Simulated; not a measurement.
# The band structure of WS₂

A single layer of WS₂ with a hexagonal cell, 3.1 Å from its lowest to its highest nuclei, with a = 3.124 Å in the plane. These bands were calculated with the PBEsol functional (a plane-wave cutoff of 420 eV and 9 × 9 × 1 k-points). Dots are the computed points. Zero is the top of the valence band.

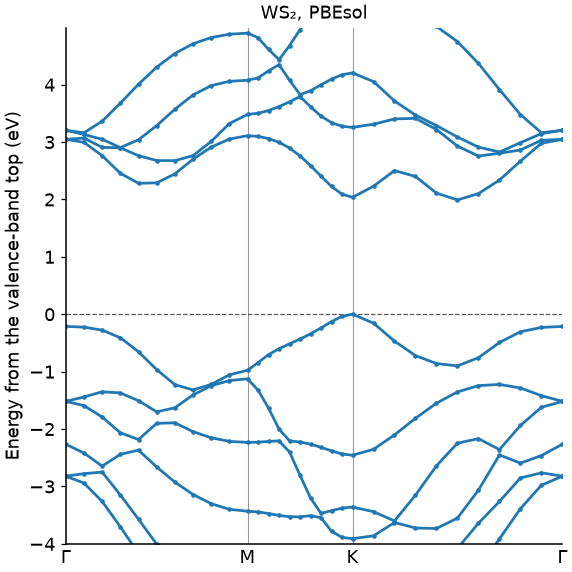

On the lines shown, the highest filled state is at K, the lowest empty one between K and Γ (about 50 % of the way from K). The gap between them is 1.99 eV and indirect; the smallest vertical gap is 2.04 eV, at K. Gaps from PBEsol tend to fall short of measured ones, often by a third or more. Spin–orbit coupling is left out.

| point | highest filled (eV) | lowest empty (eV) | difference (eV) |
| --- | --- | --- | --- |
| Γ | −0.21 | 3.05 | 3.26 |
| M | −0.98 | 3.11 | 4.09 |
| K | 0.00 | 2.04 | 2.04 |

Run time: 3.9 s on 4 threads of Arm Neoverse V1, shared host (SCF and bands, PBEsol, WS2, 3 atoms, k-mesh 9×9×1, cutoff 420 eV).
